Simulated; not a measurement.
# Pulling apart: O, between Ni (111) faces with pyramids, part 4 of 7

When does the contact break, and what does it conduct before?

DFT PBE, plane waves, PAW; relaxation of a junction, electrodes held but for their tips (the session's first sound run).

So far, conductance of the junction (G₀): step 3 (transmission, displacement 0 Å) 0.894; step 5 (other starting moments, displacement 0.3 Å) 0.879.

**6. Relaxation of the scattering region, displacement 0.6 Å**

This step: DFT PBE, plane waves, PAW; relaxation of a junction, electrodes held but for their tips.

The electrodes are moved to a displacement of 0.6 Å, starting from the last relaxed geometry, with the added length put in thirds behind each tip atom and into one gap between the tips; the free atoms then relax.

The cell differs from the one that the last finished run ended in (c 21.916 → 22.216 Å).

input.yaml

```yaml
crystal:
  lattice:
    - [7.4670476093, 0.0, 0.0]
    - [3.7335238047, 6.4666529209, 0.0]
    - [0.0, 0.0, 22.2159383153]
  atoms:
    - { symbol: Ni, position: [0.722222222, 0.722222222, 0.0], spin: 0.66 }
    - { symbol: Ni, position: [0.722222222, 0.055555556, 0.0], spin: 0.66 }
    - { symbol: Ni, position: [0.722222222, 0.388888889, 0.0], spin: 0.66 }
    - { symbol: Ni, position: [0.055555556, 0.722222222, 0.0], spin: 0.66 }
    - { symbol: Ni, position: [0.055555556, 0.055555556, 0.0], spin: 0.63 }
    - { symbol: Ni, position: [0.055555556, 0.388888889, 0.0], spin: 0.63 }
    - { symbol: Ni, position: [0.388888889, 0.722222222, 0.0], spin: 0.66 }
    - { symbol: Ni, position: [0.388888889, 0.055555556, 0.0], spin: 0.63 }
    - { symbol: Ni, position: [0.388888889, 0.388888889, 0.0], spin: 0.66 }
    - { symbol: Ni, position: [0.833333333, 0.833333333, 0.091478151], spin: 0.68 }
    - { symbol: Ni, position: [0.833333333, 0.166666667, 0.091478151], spin: 0.67 }
    - { symbol: Ni, position: [0.833333333, 0.5, 0.091478151], spin: 0.67 }
    - { symbol: Ni, position: [0.166666667, 0.833333333, 0.091478151], spin: 0.67 }
    - { symbol: Ni, position: [0.166666667, 0.166666667, 0.091478151], spin: 0.67 }
    - { symbol: Ni, position: [0.166666667, 0.5, 0.091478151], spin: 0.67 }
    - { symbol: Ni, position: [0.5, 0.833333333, 0.091478151], spin: 0.67 }
    - { symbol: Ni, position: [0.5, 0.166666667, 0.091478151], spin: 0.67 }
    - { symbol: Ni, position: [0.5, 0.5, 0.091478151], spin: 0.7 }
    - { symbol: Ni, position: [0.944444444, 0.944444444, 0.182956301], spin: 0.73 }
    - { symbol: Ni, position: [0.944444444, 0.277777778, 0.182956301], spin: 0.68 }
    - { symbol: Ni, position: [0.944444444, 0.611111111, 0.182956301], spin: 0.73 }
    - { symbol: Ni, position: [0.277777778, 0.944444444, 0.182956301], spin: 0.68 }
    - { symbol: Ni, position: [0.277777778, 0.277777778, 0.182956301], spin: 0.68 }
    - { symbol: Ni, position: [0.277777778, 0.611111111, 0.182956301], spin: 0.67 }
    - { symbol: Ni, position: [0.611111111, 0.944444444, 0.182956301], spin: 0.73 }
    - { symbol: Ni, position: [0.611111111, 0.277777778, 0.182956301], spin: 0.67 }
    - { symbol: Ni, position: [0.611111111, 0.611111111, 0.182956301], spin: 0.67 }
    - { symbol: Ni, position: [0.395108346, 0.395108346, 0.272814653], spin: 0.91 }
    - { symbol: Ni, position: [0.709783309, 0.395108346, 0.272814653], spin: 0.91 }
    - { symbol: Ni, position: [0.395108346, 0.709783309, 0.272814653], spin: 0.91 }
    - { symbol: Ni, position: [0.5, 0.5, 0.371838524], spin: 0.87 }
    - { symbol: O, position: [0.5, 0.5, 0.45201808], spin: 0.3 }
    - { symbol: Ni, position: [0.5, 0.5, 0.536711846], spin: 0.87 }
    - { symbol: Ni, position: [0.604872076, 0.604872076, 0.635726014], spin: 0.91 }
    - { symbol: Ni, position: [0.290255849, 0.604872076, 0.635726014], spin: 0.91 }
    - { symbol: Ni, position: [0.604872076, 0.290255849, 0.635726014], spin: 0.91 }
    - { symbol: Ni, position: [0.388888889, 0.388888889, 0.725565548], spin: 0.67 }
    - { symbol: Ni, position: [0.388888889, 0.722222222, 0.725565548], spin: 0.67 }
    - { symbol: Ni, position: [0.388888889, 0.055555556, 0.725565548], spin: 0.73 }
    - { symbol: Ni, position: [0.722222222, 0.388888889, 0.725565548], spin: 0.67 }
    - { symbol: Ni, position: [0.722222222, 0.722222222, 0.725565548], spin: 0.68 }
    - { symbol: Ni, position: [0.722222222, 0.055555556, 0.725565548], spin: 0.68 }
    - { symbol: Ni, position: [0.055555556, 0.388888889, 0.725565548], spin: 0.73 }
    - { symbol: Ni, position: [0.055555556, 0.722222222, 0.725565548], spin: 0.68 }
    - { symbol: Ni, position: [0.055555556, 0.055555556, 0.725565548], spin: 0.73 }
    - { symbol: Ni, position: [0.5, 0.5, 0.817043699], spin: 0.7 }
    - { symbol: Ni, position: [0.5, 0.833333333, 0.817043699], spin: 0.67 }
    - { symbol: Ni, position: [0.5, 0.166666667, 0.817043699], spin: 0.67 }
    - { symbol: Ni, position: [0.833333333, 0.5, 0.817043699], spin: 0.67 }
    - { symbol: Ni, position: [0.833333333, 0.833333333, 0.817043699], spin: 0.67 }
    - { symbol: Ni, position: [0.833333333, 0.166666667, 0.817043699], spin: 0.67 }
    - { symbol: Ni, position: [0.166666667, 0.5, 0.817043699], spin: 0.67 }
    - { symbol: Ni, position: [0.166666667, 0.833333333, 0.817043699], spin: 0.67 }
    - { symbol: Ni, position: [0.166666667, 0.166666667, 0.817043699], spin: 0.68 }
    - { symbol: Ni, position: [0.611111111, 0.611111111, 0.908521849], spin: 0.66 }
    - { symbol: Ni, position: [0.611111111, 0.944444444, 0.908521849], spin: 0.63 }
    - { symbol: Ni, position: [0.611111111, 0.277777778, 0.908521849], spin: 0.66 }
    - { symbol: Ni, position: [0.944444444, 0.611111111, 0.908521849], spin: 0.63 }
    - { symbol: Ni, position: [0.944444444, 0.944444444, 0.908521849], spin: 0.63 }
    - { symbol: Ni, position: [0.944444444, 0.277777778, 0.908521849], spin: 0.66 }
    - { symbol: Ni, position: [0.277777778, 0.611111111, 0.908521849], spin: 0.66 }
    - { symbol: Ni, position: [0.277777778, 0.944444444, 0.908521849], spin: 0.66 }
    - { symbol: Ni, position: [0.277777778, 0.277777778, 0.908521849], spin: 0.66 }
magnetization:
  spin_polarized: true
kpoints:
  mp_grid: { grid: [2, 2, 1] }
scf:
  occupations: { method: fermi_dirac, width: 0.1 }
hamiltonian:
  xc: pbe
relax:
  constraints:
    - { sites: [0, 1, 2, 3, 4, 5, 6, 7, 8, 9, 10, 11, 12, 13, 14, 15, 16, 17, 18, 19, 20, 21, 22, 23, 24, 25, 26, 36, 37, 38, 39, 40, 41, 42, 43, 44, 45, 46, 47, 48, 49, 50, 51, 52, 53, 54, 55, 56, 57, 58, 59, 60, 61, 62] }
  f_tol: 0.05
  max_steps: 45
```

The run is started by

```sh
dft run input.yaml --threads 16 --pin off --max-ram 61440MiB --backend cuda --events-out ev --progress --plain --runs-dir out
```

Numbers of over 12 decimals in the logs are rounded to 6 here.

Log:

```text
[...]
Crystal: 63 atoms, lattice volume = 1072.737 Å³
Basis set: ecut = 420 eV, 20943 PW (Γ), exchange–correlation on 100×100×300 points (8 copies of the dense FFT grid, shifted against one another)
Bands: 700, of which v1, the nominal top of the filled ones, is band 561 counted from 1 (560 counted from 0)
Symmetry: 6 space group operations
[...]
k-points: 2 of 4
[...]
Starting moments: Σ|m| = 43.82 μB on 63 of 63 sites
[...]
- { symbol: Ni, position: [0.388888889, 0.722222, 0.0] }
    - { symbol: Ni, position: [0.388889, 0.055556, 0.0] }
    - { symbol: Ni, position: [0.388889, 0.388888889, 0.0] }
    - { symbol: Ni, position: [0.833333, 0.833333, 0.091478] }
[...]
- { symbol: O, position: [0.500000, 0.5, 0.454301] }
[...]
- { symbol: Ni, position: [0.944444444, 0.277777778, 0.908522] }
    - { symbol: Ni, position: [0.277777778, 0.611111, 0.908522] }
    - { symbol: Ni, position: [0.277777778, 0.944444, 0.908522] }
    - { symbol: Ni, position: [0.277778, 0.277778, 0.908522] }
[key lines of the parts left out:]
SCF converged after 12 iterations
```

Elapsed: 31 s, on 1 × NVIDIA GB200 with 16 threads of Arm Neoverse V2, shared host; peak memory 2 GiB; 2.5 min of CPU time.

Step by step:

```tsv
step	energy less that of the first step (eV)	largest force component (eV/Å)
1	0.0000	0.6444
2	-0.0119	0.5631
3	-0.0284	0.2851
4	-0.0312	0.0054
5	-0.0312	0.0055
```

The run keeps the 6 symmetry operations that it works with, so distortions that break them were not tested.

The atoms that moved most (Å):

```tsv
atom	dx	dy	dz	length
O32	0.000	0.000	0.051	0.051
Ni31	0.000	0.000	0.029	0.029
Ni33	0.000	0.000	-0.027	0.027
Ni34	-0.004	-0.003	-0.020	0.021
Ni36	0.000	0.005	-0.020	0.021
Ni35	0.004	-0.003	-0.020	0.021
Ni29	-0.005	0.003	0.020	0.021
Ni30	0.000	-0.005	0.020	0.021
```

The largest force component on a free atom ends at 0.005 eV/Å, under the limit of 0.05. The apex atoms end 3.61 Å apart, and their nearest bridge atoms lie at 1.80 Å (Ni–O) and 1.80 Å (Ni–O).

**7. The open system, displacement 0.6 Å**

This step: DFT PBE, plane waves, PAW; transmission of a junction between electrodes.

The transmission is computed for this geometry in the same way.

input.yaml

```yaml
crystal:
  lattice:
    - [7.4670476093, 0.0, 0.0]
    - [3.7335238047, 6.4666529209, 0.0]
    - [0.0, 0.0, 22.2159383153]
  atoms:
    - { symbol: Ni, position: [0.722222222, 0.722222222, 0.0], spin: 0.67 }
    - { symbol: Ni, position: [0.722222222, 0.055555556, 0.0], spin: 0.67 }
    - { symbol: Ni, position: [0.722222222, 0.388888889, 0.0], spin: 0.67 }
    - { symbol: Ni, position: [0.055555556, 0.722222222, 0.0], spin: 0.67 }
    - { symbol: Ni, position: [0.0555555557, 0.0555555557, 0.0], spin: 0.67 }
    - { symbol: Ni, position: [0.0555555557, 0.3888888887, 0.0], spin: 0.67 }
    - { symbol: Ni, position: [0.388888889, 0.722222222, 0.0], spin: 0.67 }
    - { symbol: Ni, position: [0.3888888887, 0.0555555557, 0.0], spin: 0.67 }
    - { symbol: Ni, position: [0.388888889, 0.388888889, 0.0], spin: 0.67 }
    - { symbol: Ni, position: [0.8333333333, 0.8333333333, 0.091478151], spin: 0.67 }
    - { symbol: Ni, position: [0.833333333, 0.166666667, 0.091478151], spin: 0.67 }
    - { symbol: Ni, position: [0.833333333, 0.5, 0.091478151], spin: 0.67 }
    - { symbol: Ni, position: [0.166666667, 0.833333333, 0.091478151], spin: 0.67 }
    - { symbol: Ni, position: [0.1666666667, 0.1666666667, 0.091478151], spin: 0.67 }
    - { symbol: Ni, position: [0.166666667, 0.5, 0.091478151], spin: 0.67 }
    - { symbol: Ni, position: [0.5, 0.833333333, 0.091478151], spin: 0.67 }
    - { symbol: Ni, position: [0.5, 0.166666667, 0.091478151], spin: 0.67 }
    - { symbol: Ni, position: [0.5, 0.5, 0.091478151], spin: 0.67 }
    - { symbol: Ni, position: [0.9444444443, 0.9444444443, 0.182956301], spin: 0.67 }
    - { symbol: Ni, position: [0.944444444, 0.277777778, 0.182956301], spin: 0.67 }
    - { symbol: Ni, position: [0.9444444443, 0.6111111113, 0.182956301], spin: 0.67 }
    - { symbol: Ni, position: [0.277777778, 0.944444444, 0.182956301], spin: 0.67 }
    - { symbol: Ni, position: [0.277777778, 0.277777778, 0.182956301], spin: 0.67 }
    - { symbol: Ni, position: [0.277777778, 0.611111111, 0.182956301], spin: 0.67 }
    - { symbol: Ni, position: [0.6111111113, 0.9444444443, 0.182956301], spin: 0.67 }
    - { symbol: Ni, position: [0.611111111, 0.277777778, 0.182956301], spin: 0.67 }
    - { symbol: Ni, position: [0.611111111, 0.611111111, 0.182956301], spin: 0.67 }
    - { symbol: Ni, position: [0.3955322643, 0.3955322643, 0.2737056983], spin: 0.91 }
    - { symbol: Ni, position: [0.7089354715, 0.3955322643, 0.2737056983], spin: 0.91 }
    - { symbol: Ni, position: [0.3955322643, 0.7089354715, 0.2737056983], spin: 0.91 }
    - { symbol: Ni, position: [0.5, 0.5, 0.3731226728], spin: 0.94 }
    - { symbol: O, position: [0.5, 0.5, 0.4543009283], spin: 0.34 }
    - { symbol: Ni, position: [0.5, 0.5, 0.5354755259], spin: 0.94 }
    - { symbol: Ni, position: [0.6044778252, 0.6044778252, 0.6348171463], spin: 0.91 }
    - { symbol: Ni, position: [0.2910443497, 0.6044778252, 0.6348171463], spin: 0.91 }
    - { symbol: Ni, position: [0.6044778252, 0.2910443497, 0.6348171463], spin: 0.91 }
    - { symbol: Ni, position: [0.388888889, 0.388888889, 0.725565548], spin: 0.67 }
    - { symbol: Ni, position: [0.388888889, 0.722222222, 0.725565548], spin: 0.67 }
    - { symbol: Ni, position: [0.3888888887, 0.0555555557, 0.725565548], spin: 0.67 }
    - { symbol: Ni, position: [0.722222222, 0.388888889, 0.725565548], spin: 0.67 }
    - { symbol: Ni, position: [0.722222222, 0.722222222, 0.725565548], spin: 0.67 }
    - { symbol: Ni, position: [0.722222222, 0.055555556, 0.725565548], spin: 0.67 }
    - { symbol: Ni, position: [0.0555555557, 0.3888888887, 0.725565548], spin: 0.67 }
    - { symbol: Ni, position: [0.055555556, 0.722222222, 0.725565548], spin: 0.67 }
    - { symbol: Ni, position: [0.0555555557, 0.0555555557, 0.725565548], spin: 0.67 }
    - { symbol: Ni, position: [0.5, 0.5, 0.817043699], spin: 0.67 }
    - { symbol: Ni, position: [0.5, 0.833333333, 0.817043699], spin: 0.67 }
    - { symbol: Ni, position: [0.5, 0.166666667, 0.817043699], spin: 0.67 }
    - { symbol: Ni, position: [0.833333333, 0.5, 0.817043699], spin: 0.67 }
    - { symbol: Ni, position: [0.8333333333, 0.8333333333, 0.817043699], spin: 0.67 }
    - { symbol: Ni, position: [0.833333333, 0.166666667, 0.817043699], spin: 0.67 }
    - { symbol: Ni, position: [0.166666667, 0.5, 0.817043699], spin: 0.67 }
    - { symbol: Ni, position: [0.166666667, 0.833333333, 0.817043699], spin: 0.67 }
    - { symbol: Ni, position: [0.1666666667, 0.1666666667, 0.817043699], spin: 0.67 }
    - { symbol: Ni, position: [0.611111111, 0.611111111, 0.908521849], spin: 0.67 }
    - { symbol: Ni, position: [0.6111111113, 0.9444444443, 0.908521849], spin: 0.67 }
    - { symbol: Ni, position: [0.611111111, 0.277777778, 0.908521849], spin: 0.67 }
    - { symbol: Ni, position: [0.9444444443, 0.6111111113, 0.908521849], spin: 0.67 }
    - { symbol: Ni, position: [0.9444444443, 0.9444444443, 0.908521849], spin: 0.67 }
    - { symbol: Ni, position: [0.944444444, 0.277777778, 0.908521849], spin: 0.67 }
    - { symbol: Ni, position: [0.277777778, 0.611111111, 0.908521849], spin: 0.67 }
    - { symbol: Ni, position: [0.277777778, 0.944444444, 0.908521849], spin: 0.67 }
    - { symbol: Ni, position: [0.277777778, 0.277777778, 0.908521849], spin: 0.67 }
magnetization:
  spin_polarized: true
kpoints:
  mp_grid: { grid: [4, 4, 1] }
scf:
  occupations: { method: fermi_dirac, width: 0.1 }
hamiltonian:
  xc: pbe
output:
  transmission:
    leads: [[54, 0]]
    e_range: [-0.42, 0.42]
    de: 0.035
    kmesh: [4, 4]
  write_potential: true
  write_density: true
  volumetric_format: npy
```

Log:

```text
[...]
Crystal: 63 atoms, lattice volume = 1072.737 Å³
Basis set: ecut = 420 eV, 20943 PW (Γ)
Bands: 700, of which v1, the nominal top of the filled ones, is band 561 counted from 1 (560 counted from 0)
Symmetry: 6 space group operations
[...]
k-points: 4 of 16 (time reversal used)
[...]
Starting moments: Σ|m| = 43.86 μB on 63 of 63 sites
[...]
SCF converged after 48 iterations
[...]
--- Transmission ---
  basis      : 421 plane waves across, 32 finite elements along
  points     : 4, standing for a mesh of 4 x 4
  on the GPU : 4 up, 4 down of these points
[...]
filled         : 5.2 meV under the level at which it is neutral
    channels       : 5.812500e0 up, 1.400000e1 down
[...]
junction   : crystal 0 to crystal 0, -0.33 to 19.86 Å
    transmission   : 3.282129e-1 up, 1.268958e0 down
[...]
resistance     : 6.1616e-3 Ω µm² beyond half of each lead's own
```

It took 1.9 min on 1 × NVIDIA GB200 with 16 threads; peak memory 7.2 GiB.

Transmission against energy, zero at the Fermi level:

```tsv
energy (eV)	spin up	spin down
-0.420	0.859	1.29
-0.350	0.650	1.61
-0.280	0.498	2.54
-0.210	0.386	2.18
-0.175	0.344	1.80
-0.105	0.309	1.41
-0.035	0.333	1.37
0.000	0.328	1.27
0.035	0.316	1.71
0.105	0.296	2.38
0.175	0.282	2.01
0.210	0.274	1.86
0.280	0.255	1.29
0.350	0.234	1.24
0.420	0.219	1.40
```

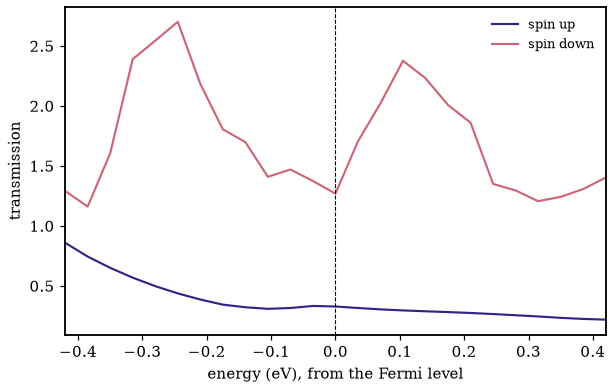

Transmission against energy.

The conductance is 0.914 G₀. The conductance is 1.0 times that of the last run that gave one. The lead's Hamiltonian steps by 14.8 meV, which the program lets pass, though it counts in the error estimate. The largest term of the program's error estimate is 132 %, from band edges of the leads and from resonances.

(Continued in part 5 of 7.)

[Logs are printed without paths, hosts, clocks, repeated set-up lines and the standing remarks that a program may print on its own settings, such as how far it seeks lower states.]

[Hosts, paths, dates, database ids (printed as entryN), source tags and the programs' standing remarks are cut or masked in the printed files.]
